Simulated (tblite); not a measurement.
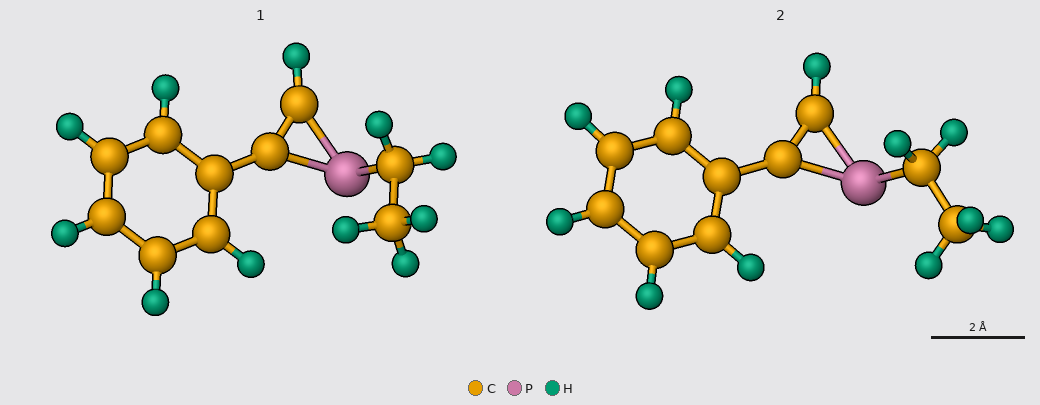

Two geometries of C10H11P, drawn at one scale. One is the start of a relaxation, the other its converged end. A ball-and-stick model, seen at a tilt.

These are results of GFN2-xTB geometry optimisation, gas phase in tblite, not measurements. 

Which one is relaxed?

Answer. Structure 1 is the relaxed one. The largest move after the best rigid fit is that of an H atom, 1.79 Å. By element the largest moves are H 1.79 Å, C 1.00 Å, P 0.50 Å. Among the contacts that change: C–C 1.473 → 1.430 Å, C–P 1.847 → 1.888 Å, C–H 1.130 → 1.093 Å, C–C 1.348 → 1.318 Å. Bond angles that change, for instance: C–P–C 117.9° → 101.2°, C–P–C 110.6° → 101.1°, C–C–H 150.1° → 145.2°. Groups turn about C–P by about 40°, C–C by about 40°. The energy falls by 52.6 kJ/mol in 192 geometry steps.

Cost: the GFN2-xTB geometry optimisation behind this (22 atoms in its input) took 1.6 s of wall time on one thread of Arm Neoverse V2, with a peak memory of 0.18 GiB. The host was shared with other jobs, which can slow a run.
